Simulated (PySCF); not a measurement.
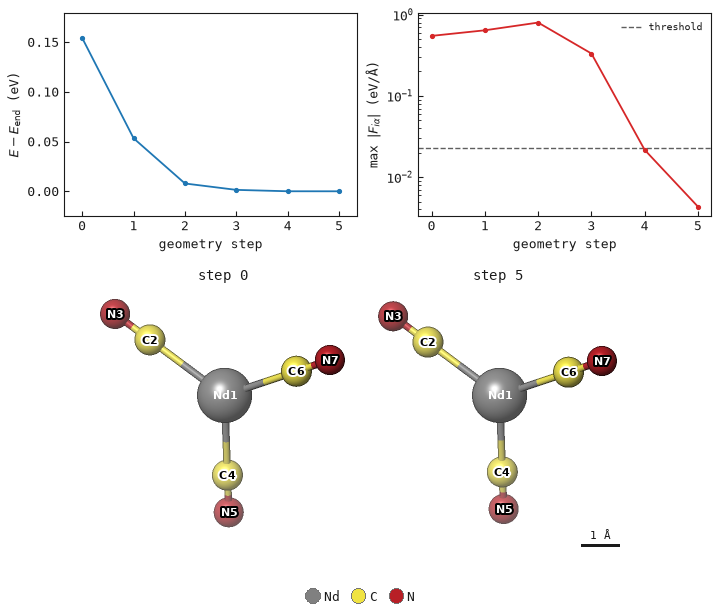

First and last geometry of a relaxation of NdC$_{3}$N$_{3}$, with the history of the run. The picture is a ball-and-stick view, seen at a tilt.

Level of theory: PySCF 2.14.0, RKS PBE0, Nd lcecp-1-SVP with ECP49, C def2-SVP, N def2-SVP; non-relativistic Hamiltonian with scalar-relativistic core potentials; density fitting. Settings: symmetry kept (D3h).

> Did the run converge, and what did it change?

It converged. The largest moves after the best rigid fit, 0.10 Å, are those of N3, N5 and N7. By element the largest moves are N 0.10 Å, C 0.10 Å. Nd stays in place. Among the contacts that change: Nd1–C2 2.510 → 2.409 Å. After 5 geometry steps the energy has fallen by 0.154 eV. Largest force component: 0.55 eV/Å at the start, 0.0043 eV/Å at the end. Cost: 23 s on 2 threads of Arm Neoverse V2, with other jobs on the host, peak memory 0.94 GiB.

| step | E − E(0), eV | largest force component, eV/Å |
| --- | --- | --- |
| 0 | 0.0000 | 0.5489 |
| 1 | -0.1009 | 0.6432 |
| 2 | -0.1464 | 0.8006 |
| 3 | -0.1528 | 0.3329 |
| 4 | -0.1542 | 0.0216 |
| 5 | -0.1542 | 0.0043 |
